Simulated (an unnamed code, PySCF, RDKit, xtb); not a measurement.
**Which structure has the formula BePH2?**

Given the formula BePH2 (odd number of electrons) and nothing else, which arrangement of the atoms is the most stable in the gas at 400 K, and what are its properties?

Plan: many cheap relaxations first (GFN2-xTB), then density-functional screening, relaxation at r2SCAN-D4/def2-SVP, vibrations and a final energy. The numbers are computed, not measured.

3 further runs of the same task are left out: 3 set aside as unsound or not needed.

## 1. Possible bonding patterns

A program enumerates the bonding patterns with one Lewis structure each (two rings at most, one unusual centre or charged pair), with their diastereomers. O–O, O–halogen and N–halogen bonds and N–N–N chains are not drawn. That gives 2 candidates.

| label | SMILES | spin |
| --- | --- | --- |
| c631 | [Be][PH2] | doublet |
| c907 | [BeH][PH] | doublet |

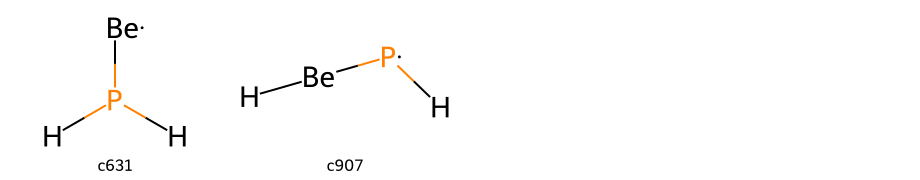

Structural formulas of the candidates.

Candidates are built by distance geometry, with a force field where one applies, in up to four conformers (letters a to d). 10 starts with atoms placed at random are added, to find patterns that the rules miss.

## 2. First filter: tight binding

All 12 starts are relaxed the same way. One of them, c383 (atoms placed at random), in full:

start.xyz reads:

```xyz
4
c383
Be    -1.851240    -0.130350     0.187850
P      0.291420    -0.278310    -1.578330
H     -0.744810     0.863610    -0.846040
H      0.474290    -1.376200    -0.955220
```

Launch:

```
$ xtb start.xyz --gfn 2 --opt --uhf 1
```

Standard output (excerpt; [...] marks lines left out):

```text
* xtb version 6.7.1
[...]
          :  # basis functions                  16          :
[...]
          :  # electrons                         9          :
[...]
          :  Hamiltonian                  GFN2-xTB          :
[...]
          :  net charge                          0          :
          :  unpaired electrons                  1          :
[...]
   *** convergence criteria satisfied after 49 iterations ***
[...]
   *** GEOMETRY OPTIMIZATION CONVERGED AFTER 19 ITERATIONS ***
[...]
   *** convergence criteria satisfied after 3 iterations ***
[...]
         ::                     SUMMARY                     ::
         :::::::::::::::::::::::::::::::::::::::::::::::::::::
         :: total energy              -4.114926189708 Eh    ::
         :: gradient norm              0.000236623669 Eh/a0 ::
         :: HOMO-LUMO gap              1.961350898189 eV    ::
         ::.................................................::
         :: SCC energy                -4.144907661283 Eh    ::
         :: -> isotropic ES           -0.013214408515 Eh    ::
         :: -> anisotropic ES         -0.004919387592 Eh    ::
         :: -> anisotropic XC         -0.004148212119 Eh    ::
         :: -> dispersion             -0.001356495102 Eh    ::
         :: repulsion energy           0.029981471576 Eh    ::
         :: add. restraining           0.000000000000 Eh    ::
         :: total charge              -0.000000000000 e     ::
         :::::::::::::::::::::::::::::::::::::::::::::::::::::
[...]
         5        1.0000           -0.3114713              -8.4756 (HOMO)
         6                         -0.2393930              -6.5142 (LUMO)
[...]
     #   Z          covCN         q      C6AA      α(0)
     1   4 Be       0.888     0.379    66.844    24.520
     2  15 P        2.844    -0.461   182.750    24.296
     3   1 H        0.978     0.041     2.425     2.433
     4   1 H        0.978     0.041     2.430     2.436
[...]
     #   Z sym  total        # sym  WBO       # sym  WBO       # sym  WBO
 ---------------------------------------------------------------------------
     1   4 Be   1.027 --     2 P    0.951
     2  15 P    2.862 --     4 H    0.955     3 H    0.955     1 Be   0.951
     3   1 H    0.998 --     2 P    0.955
     4   1 H    0.998 --     2 P    0.955
 ---------------------------------------------------------------------------
[...]
molecular dipole:
                 x           y           z       tot (Debye)
 q only:       -1.104      -0.087       0.915
   full:       -0.260      -0.017       0.376       1.162
molecular quadrupole (traceless):
[...]
          | TOTAL ENERGY               -4.114926189708 Eh   |
          | GRADIENT NORM               0.000236623669 Eh/α |
          | HOMO-LUMO GAP               1.961350898189 eV   |
           -------------------------------------------------
[...]
```

## 3. What the search left

12 of the 12 relaxations converged; 10 ended on a minimum already found. 2 distinct structures remain:

| label | start | SMILES after | spin | energy (kcal/mol) |
| --- | --- | --- | --- | --- |
| c802 | random and drawn | [BeH][PH] | doublet | 0.0 |
| c974 | random and drawn | [Be][PH2] | doublet | 30.9 |

GFN2-xTB has no spin polarisation, so it can't rank spin states and is rough for open shells.

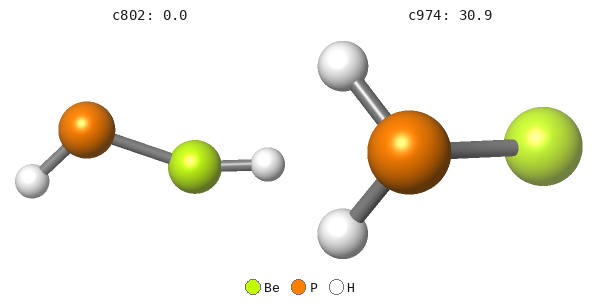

The 2 lowest minima that did not fall apart, with their GFN2-xTB energies in kcal/mol.

## 4. Single points on the low minima

A choice of the minima (the low ones first, few conformers of a pattern, up to a cap) and the lowest that fell apart get a single point at r2SCAN-D4/def2-SVP on the tight-binding geometry, and one at HF/STO-3G for comparison. The first, c802:

input.yaml reads:

```yaml
crystal:
  periodic: [false, false, false]
  atoms:
    - {symbol: Be, position_ang: [-0.454742, -1.009177, -0.268289]}
    - {symbol: P, position_ang: [-0.371412, 0.562400, 0.982783]}
    - {symbol: H, position_ang: [-1.586916, 0.932899, 1.494858]}
    - {symbol: H, position_ang: [-0.017041, -1.906043, -1.060442]}
basis:
  gaussian: {orbitals: def2-SVP}
magnetization: {spin_polarized: true, initial_magnetization: 1}
hamiltonian: {xc: r2scan, dispersion: d4}
scf: {lower_state_search: "off"}
```

Launch:

```
$ dft run input.yaml --threads 1 --pin off --max-ram 2610MiB --events-out events.jsonl --progress --plain --runs-dir runs
```

Standard output (excerpt; [...] marks lines left out):

```text
Warning: RAYON_NUM_THREADS=1 ignored (pool sized by the plan → 1); use --threads N
Functional definition: r2SCAN
  name "r2SCAN"
[...]
457 factors; their error is unknown
[...]
mean field -9716.51475727 eV, -357.0753312394 hartree, gradient 2.3e-6 eV, S^2 0.755922; 0 other end points of the search recorded, 0 dependent functions left out
reference -9716.51477160 eV, -357.0753317661 hartree; 11, 10 occupied and 26, 27 virtual orbitals, 457 factors
Total energy: -9716.52606535 eV, -357.0757468038 hartree
Checks for a lower state left out: stability, starts, cluster_reference, orbital_swaps, neighbouring_geometries, increment
```

Wall time 2.1 s (1 thread of Intel Xeon at 2.50GHz (Skylake/Cascade Lake), shared host).

Relative energies in kcal/mol, each column from its lowest structure that stays in one piece:

| label | SMILES | spin | GFN2-xTB | HF/STO-3G | r2SCAN-D4/def2-SVP |
| --- | --- | --- | --- | --- | --- |
| c802 | [BeH][PH] | doublet | 0.0 | 0.0 | 0.0 |
| c974 | [Be][PH2] | doublet | 30.9 | 9.5 | 4.7 |

## 5. Third filter: density-functional geometries

2 candidates are relaxed at r2SCAN-D4/def2-SVP (chosen among the lowest in one piece). The first, c802:

input.yaml: that of step 4 with these lines changed.

```diff
@@ -8,5 +8,11 @@
 basis:
-  gaussian: {orbitals: def2-SVP}
-magnetization: {spin_polarized: true, initial_magnetization: 1}
-hamiltonian: {xc: r2scan, dispersion: d4}
-scf: {lower_state_search: "off"}
+  gaussian:
+    orbitals: def2-SVP
+magnetization:
+  spin_polarized: true
+  initial_magnetization: 1
+hamiltonian:
+  xc: r2scan
+  dispersion: d4
+relax:
+  f_tol: 0.003
```

Launch:

```
$ dft run input.yaml --threads 1 --pin off --max-ram 2610MiB --events-out events.jsonl --progress --plain --runs-dir runs
```

Standard output (excerpt; [...] marks lines left out):

```text
Warning: RAYON_NUM_THREADS=1 ignored (pool sized by the plan → 1); use --threads N
[...]
[... 2 set-up lines as earlier in the session ...]
[...]
457 factors; their error is unknown
[...]
mean field -9716.51475727 eV, -357.0753312394 hartree, gradient 1.7e-5 eV, S^2 0.755922; 3 other end points of the search recorded, 0 dependent functions left out
[...]
reference -9716.51477160 eV, -357.0753317661 hartree; 11, 10 occupied and 26, 27 virtual orbitals, 457 factors
relax step   1: F+E_penalty+E_count = -9716.52605102 eV  Δ(F+E_penalty+E_count) = +0.000e0 eV  max|allowed force component| = 1.524e0 eV/Å  Δτ_max = 0.0000 Å  (56 SCF iters, accepted)
[...]
relax step   6: F+E_penalty+E_count = -9716.77795118 eV  Δ(F+E_penalty+E_count) = -5.232e-5 eV  max|allowed force component| = 3.779e-3 eV/Å  Δτ_max = 0.0036 Å  (27 SCF iters, accepted)
[...]
relax step   7: F+E_penalty+E_count = -9716.77795262 eV  Δ(F+E_penalty+E_count) = -1.438e-6 eV  max|allowed force component| = 2.058e-4 eV/Å  Δτ_max = 0.0007 Å  (23 SCF iters, accepted)
457 factors; their error is unknown
[...]
mean field -9716.76665637 eV, -357.0845883606 hartree, gradient 1.9e-5 eV, S^2 0.755632; 1 other end points of the search recorded, 0 dependent functions left out
[...]
reference -9716.76667035 eV, -357.0845888743 hartree; 11, 10 occupied and 26, 27 virtual orbitals, 457 factors
Total energy: -9716.77796660 eV, -357.0850040039 hartree
Atom 0 at    -0.279875    -0.878708    -0.191202 Å, force     0.000206     0.000154     0.000086 eV/Å
Atom 1 at    -0.226673     0.732945     1.093233 Å, force    -0.000059     0.000062     0.000061 eV/Å
Atom 2 at    -1.650133     0.647137     1.276219 Å, force     0.000040    -0.000114    -0.000098 eV/Å
Atom 3 at    -0.273430    -1.921294    -1.029340 Å, force    -0.000187    -0.000103    -0.000049 eV/Å
Dipole moment:    -0.125112    -0.051613    -0.019297 e Å
```

Wall time 23 s (1 thread of Intel Xeon at 2.50GHz (Skylake/Cascade Lake), shared host).

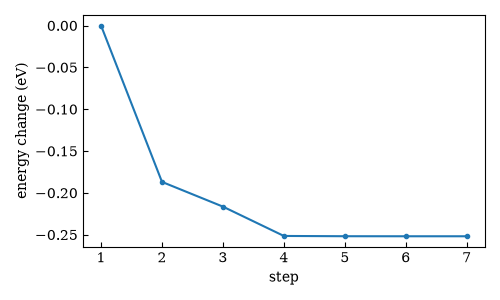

Energy along the run, all evaluated steps.

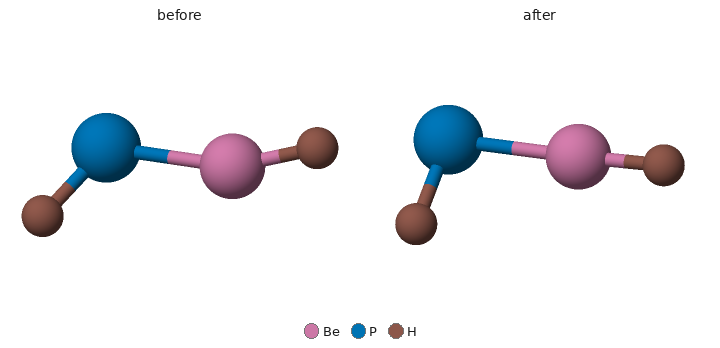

Before and after, at one scale.

After the run. Bond lengths: Be1–P2 2.062 Å, P2–H3 1.438 Å, Be1–H4 1.338 Å. Angles: Be1–P2–H3 90.4°, P2–Be1–H4 178.2°.

## 6. After refinement

| label | spin | r2SCAN-D4/def2-SVP (kcal/mol) | r2SCAN-D4/def2-SVP, relaxed (kcal/mol) | time |
| --- | --- | --- | --- | --- |
| c802 | doublet | 0.0 | 0.0 | 23 s |
| c974 | doublet | 4.7 | 7.5 | 18 s |

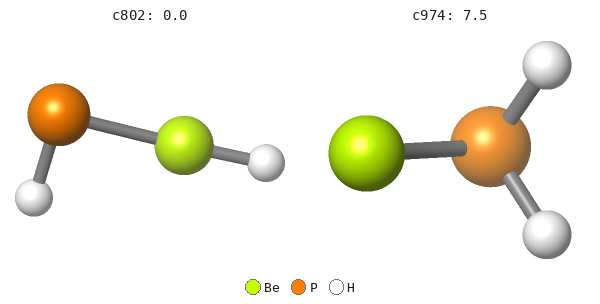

The relaxed structures, with energies at r2SCAN-D4/def2-SVP in kcal/mol.

## 7. Harmonic analysis of the finalists

The lowest few in one piece go on as finalists. Harmonic vibrations at r2SCAN-D4/def2-SVP test each finalist and give the zero-point energy and the thermal terms. The first, c802:

input.yaml reads:

```yaml
crystal:
  periodic: [false, false, false]
  atoms:
    - {symbol: Be, position_ang: [-0.279875, -0.878708, -0.191202]}
    - {symbol: P, position_ang: [-0.226673, 0.732945, 1.093233]}
    - {symbol: H, position_ang: [-1.650133, 0.647137, 1.276219]}
    - {symbol: H, position_ang: [-0.273430, -1.921294, -1.029340]}
basis:
  gaussian: {orbitals: def2-SVP}
scf: {lower_state_search: off}
phonons: {}
magnetization: {spin_polarized: true, initial_magnetization: 1}
hamiltonian: {xc: r2scan, dispersion: d4}
```

Launch:

```
$ dft run input.yaml --threads 1 --pin off --max-ram 2610MiB --events-out events.jsonl --progress --plain --runs-dir runs
```

Standard output (excerpt; [...] marks lines left out):

```text
Warning: RAYON_NUM_THREADS=1 ignored (pool sized by the plan → 1); use --threads N
[... 2 set-up lines as earlier in the session ...]
[...]
457 factors; their error is unknown
[...]
mean field -9716.76665085 eV, -357.0845881579 hartree, gradient 4.6e-6 eV, S^2 0.755632; 0 other end points of the search recorded, 0 dependent functions left out
[...]
reference -9716.76666488 eV, -357.0845886732 hartree; 11, 10 occupied and 26, 27 virtual orbitals, 457 factors
[...]
457 factors; their error is unknown
mean field -9716.76657160 eV, -357.0845852455 hartree, gradient 1.2e-6 eV, S^2 0.755628; 0 other end points of the search recorded, 0 dependent functions left out
[...]
reference -9716.76658562 eV, -357.0845857606 hartree; 11, 10 occupied and 26, 27 virtual orbitals, 457 factors
[...]
457 factors; their error is unknown
[...]
457 factors; their error is unknown
mean field -9716.76664887 eV, -357.0845880850 hartree, gradient 1.7e-6 eV, S^2 0.755632; 0 other end points of the search recorded, 0 dependent functions left out
[...]
reference -9716.76666289 eV, -357.0845886003 hartree; 11, 10 occupied and 26, 27 virtual orbitals, 457 factors
Total energy: -9716.77796113 eV, -357.0850038028 hartree
Atom 0 at    -0.279875    -0.878708    -0.191202 Å, force     0.000242     0.000251     0.000159 eV/Å
Atom 1 at    -0.226673     0.732945     1.093233 Å, force    -0.000076    -0.000040    -0.000019 eV/Å
Atom 2 at    -1.650133     0.647137     1.276219 Å, force    -0.000002    -0.000037    -0.000029 eV/Å
Atom 3 at    -0.273430    -1.921294    -1.029340 Å, force    -0.000165    -0.000175    -0.000111 eV/Å
Dipole moment:    -0.125110    -0.051615    -0.019299 e Å
Vibrations: 395.07 471.71 609.14 651.36 2153.76 2350.13 cm⁻¹, zero-point energy 0.411081 eV
Checks for a lower state left out: stability, starts, cluster_reference, orbital_swaps, neighbouring_geometries, increment
```

Wall time 26 s (1 thread of Intel Xeon at 2.50GHz (Skylake/Cascade Lake), shared host).

## 8. Thermal terms of the finalists

At 400 K and 1 atm, ideal gas, rigid rotor and harmonic oscillator:

| label | SMILES | spin | point group | lowest mode (cm⁻¹) | zero-point (kcal/mol) | G − E (kcal/mol) |
| --- | --- | --- | --- | --- | --- | --- |
| c802 | [BeH][PH] | doublet | Cs | 395 | 9.5 | -12.1 |
| c974 | [Be][PH2] | doublet | Cs | 443 | 10.5 | -11.0 |

## 9. The final energy

Each finalist gets a single point at CCSD(T)/def2-TZVPP.

c802, CCSD(T)/def2-TZVPP:

input.yaml reads:

```yaml
basis:
  gaussian: {orbitals: def2-TZVPP}
crystal:
  periodic: [false, false, false]
  atoms:
    - {symbol: Be, position_ang: [-0.279875, -0.878708, -0.191202]}
    - {symbol: P, position_ang: [-0.226673, 0.732945, 1.093233]}
    - {symbol: H, position_ang: [-1.650133, 0.647137, 1.276219]}
    - {symbol: H, position_ang: [-0.273430, -1.921294, -1.029340]}
magnetization: {spin_polarized: true, initial_magnetization: 1}
correlation: {method: ccsd_t, frozen_orbitals: {P: 5, H: 0, Be: 0}}
scf: {omitted_lower_state_checks: [cluster_reference]}
```

Launch:

```
$ dft run input.yaml --threads 1 --pin off --max-ram 2610MiB --events-out events.jsonl --progress --plain --runs-dir runs
```

Standard output (excerpt; [...] marks lines left out):

```text
Warning: RAYON_NUM_THREADS=1 ignored (pool sized by the plan → 1); use --threads N
Functional definition: HF
  name "HF"
[...]
545 factors; integrals over basis functions are off by at most 1.2e-3 eV
[...]
mean field -9701.48957512 eV, -356.5231659798 hartree, gradient 2.1e-6 eV, S^2 0.765285; 2 other end points of the search recorded, 0 dependent functions left out
5 core orbitals not correlated: weight in the atoms' cores, before any rotation towards them, 1.000 or more for the frozen orbitals, at most 0.000 for the correlated occupied ones
reference -9701.48957512 eV, -356.5231659798 hartree; 6, 5 occupied and 78, 79 virtual orbitals, 545 factors
second order -5.44229426 eV of doubles, -0.00000000 eV of singles
cycle   1  -6.15616199 eV  change   -7.1e-1 eV  update   6.4e-2
[...]
cycle   9  -6.42031500 eV  change    4.5e-6 eV  update   1.2e-5
perturbative correction -0.20594548 eV, -0.0075683566 hartree
Total energy: -9708.11583559 eV, -356.7666765607 hartree
Checks for a lower state left out: cluster_reference
```

Wall time 9 s (1 thread of Intel Xeon at 2.50GHz (Skylake/Cascade Lake), shared host).

## 10. c974 at CCSD(T)/def2-TZVPP

input.yaml reads:

```yaml
crystal:
  periodic: [false, false, false]
  atoms:
    - symbol: Be
      position_ang: [-0.349978, 0.919697, -0.056825]
    - symbol: P
      position_ang: [-0.409234, -1.171895, -0.027121]
    - symbol: H
      position_ang: [-0.748442, -1.167920, 1.365927]
    - symbol: H
      position_ang: [0.999924, -1.233601, 0.230040]
basis:
  gaussian:
    orbitals: def2-TZVPP
magnetization:
  spin_polarized: true
  initial_magnetization: 1
correlation:
  method: ccsd_t
  frozen_orbitals: {P: 5, H: 0, Be: 0}
scf:
  omitted_lower_state_checks: [cluster_reference]
```

Launch:

```
$ dft run input.yaml --threads 1 --pin off --max-ram 2610MiB --events-out events.jsonl --progress --plain --runs-dir runs
```

Standard output (excerpt; [...] marks lines left out):

```text
Warning: RAYON_NUM_THREADS=1 ignored (pool sized by the plan → 1); use --threads N
[... 2 set-up lines as earlier in the session ...]
[...]
549 factors; integrals over basis functions are off by at most 9.2e-4 eV
[...]
mean field -9700.96639824 eV, -356.5039395842 hartree, gradient 1.8e-6 eV, S^2 0.753908; 0 other end points of the search recorded, 0 dependent functions left out
5 core orbitals not correlated: weight in the atoms' cores, before any rotation towards them, 1.000 or more for the frozen orbitals, at most 0.000 for the correlated occupied ones
reference -9700.96639824 eV, -356.5039395842 hartree; 6, 5 occupied and 78, 79 virtual orbitals, 549 factors
second order -5.66502282 eV of doubles, -0.00000000 eV of singles
cycle   1  -6.27386985 eV  change   -6.1e-1 eV  update   6.5e-2
[...]
cycle  11  -6.52117340 eV  change    1.9e-6 eV  update   1.2e-5
perturbative correction -0.24801492 eV, -0.0091143803 hartree
Total energy: -9707.73558656 eV, -356.7527026666 hartree
Checks for a lower state left out: cluster_reference
```

It took 14 s on 1 thread of Intel Xeon at 2.50GHz (Skylake/Cascade Lake), shared host.

## 11. Free energies and the winner

Energies in kcal/mol from c802; G adds the thermal terms to the CCSD(T)/def2-TZVPP energy. The columns left of the relaxed level are at the tight-binding geometries.

| label | SMILES | spin | GFN2-xTB | HF/STO-3G | r2SCAN-D4/def2-SVP | r2SCAN-D4/def2-SVP, relaxed | HF/def2-TZVPP | MP2/def2-TZVPP | CCSD(T)/def2-TZVPP | G | share at equilibrium | T1 |
| --- | --- | --- | --- | --- | --- | --- | --- | --- | --- | --- | --- | --- |
| c802 | [BeH][PH] | doublet | 0.0 | 0.0 | 0.0 | 0.0 | 0.0 | 0.0 | 0.0 | 0.0 | 100.0 % | 0.013 |
| c974 | [Be][PH2] | doublet | 30.9 | 9.5 | 4.7 | 7.5 | 12.1 | 6.9 | 8.8 | 9.8 | < 0.1 % | 0.017 |

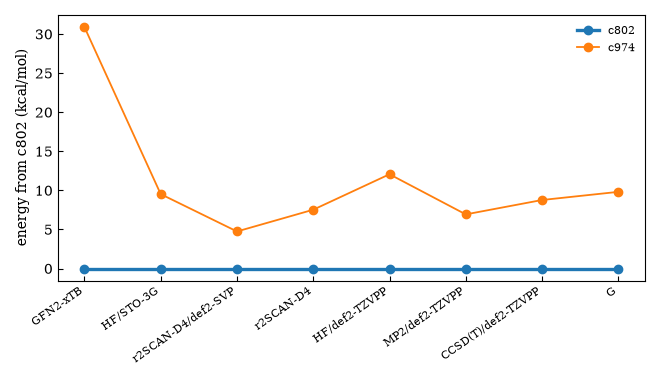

The finalists at each level, measured from c802.

Lowest found: c802, `[BeH][PH]`, a doublet of point group Cs. Bond lengths: Be1–P2 2.062 Å, P2–H3 1.438 Å, Be1–H4 1.338 Å. Angles: Be1–P2–H3 90.4°, P2–Be1–H4 178.2°.

```xyz
4

Be   -0.2799   -0.8787   -0.1912
P    -0.2267    0.7329    1.0932
H    -1.6501    0.6471    1.2762
H    -0.2734   -1.9213   -1.0293
```

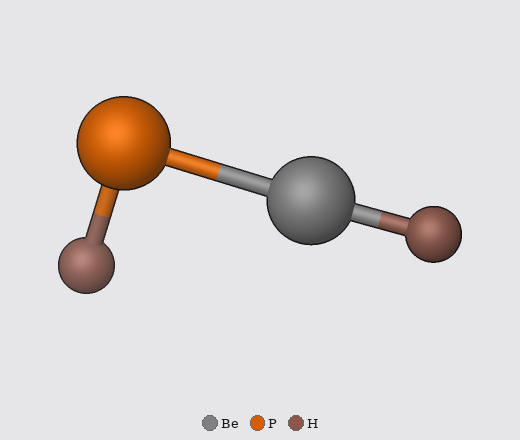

The lowest structure found, seen from a chosen angle (beryllium grey, phosphorus orange, hydrogen brown).

## 12. Density, orbitals and dipole (PBE0/def2-TZVPD)

input.yaml reads:

```yaml
crystal:
  periodic: [false, false, false]
  atoms:
    - symbol: Be
      position_ang: [-0.279875, -0.878708, -0.191202]
    - symbol: P
      position_ang: [-0.226673, 0.732945, 1.093233]
    - symbol: H
      position_ang: [-1.650133, 0.647137, 1.276219]
    - symbol: H
      position_ang: [-0.273430, -1.921294, -1.029340]
basis:
  gaussian:
    orbitals: def2-TZVPD
magnetization:
  spin_polarized: true
  initial_magnetization: 1
hamiltonian:
  xc: {name: PBE0}
output: {forces: true, orbitals: {seedname: orbitals}}
```

Launch:

```
$ dft run input.yaml --threads 1 --pin off --max-ram 2610MiB --events-out events.jsonl --progress --plain --runs-dir runs
```

Standard output (excerpt; [...] marks lines left out):

```text
Warning: RAYON_NUM_THREADS=1 ignored (pool sized by the plan → 1); use --threads N
Functional definition: PBE0
  name "PBE0"
[...]
551 factors; their error is unknown
[...]
mean field -9717.15350058 eV, -357.0988046230 hartree, gradient 7.9e-5 eV, S^2 0.755941; 1 other end points of the search recorded, 0 dependent functions left out
[...]
reference -9717.15353794 eV, -357.0988059962 hartree; 11, 10 occupied and 72, 73 virtual orbitals, 551 factors
Total energy: -9717.15353794 eV, -357.0988059962 hartree
Atom 0 at    -0.279875    -0.878708    -0.191202 Å, force    -0.018982     0.103141     0.086161 eV/Å
Atom 1 at    -0.226673     0.732945     1.093233 Å, force    -0.149788    -0.111317    -0.062862 eV/Å
Atom 2 at    -1.650133     0.647137     1.276219 Å, force     0.165051    -0.009028    -0.036453 eV/Å
Atom 3 at    -0.273430    -1.921294    -1.029340 Å, force     0.003719     0.017204     0.013154 eV/Å
Dipole moment:    -0.079744    -0.037720    -0.016172 e Å
```

Wall time 5.1 s (1 thread of Intel Xeon at 2.50GHz (Skylake/Cascade Lake), shared host).

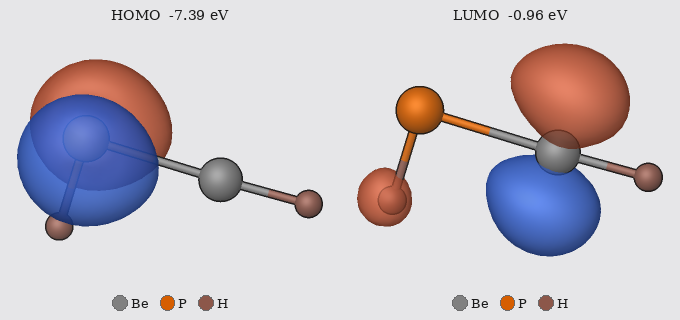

Frontier orbitals of this run (spin up), surfaces at ±0.2 Å^-3/2.

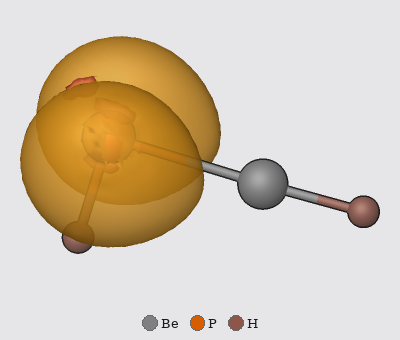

Spin density, surfaces at ±0.03 e/Å³.

(Part 1 of 2 ends here.)
